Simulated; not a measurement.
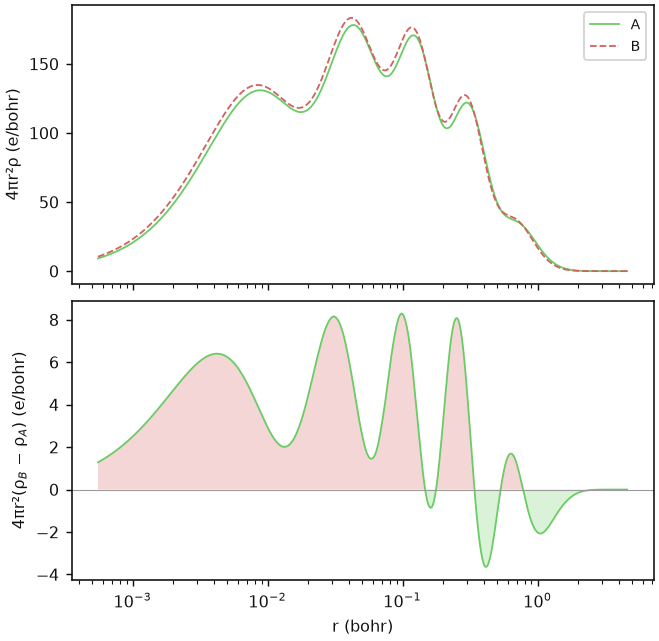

Two nuclei with the same 79 electrons, [Xe] 4f14 5d10 6s1 (high spin), were computed: Np¹⁴⁺; Pa¹²⁺. All numbers are computed, not measured: scalar-relativistic Kohn-Sham, exchange-only LDA, spin-polarised, spherical densities, finite nucleus (the in-house radial solver).

The plot shows both radial densities and the radial density of run B less that of run A; on the logarithmic r axis, areas aren't charges.

### Which run is A and which is B? Where does the charge move?

A is Pa¹²⁺; B is Np¹⁴⁺. B holds 1.8 electrons more than A where the difference is positive (most at r = 0.098 bohr) and 1.8 electrons fewer where it is negative (most at r = 0.41 bohr), with no net change. The larger nuclear charge draws every shell in.

Of two timed runs behind this, the shorter took 41 s of wall time and the longer 50 s, on one thread (processor not recorded).
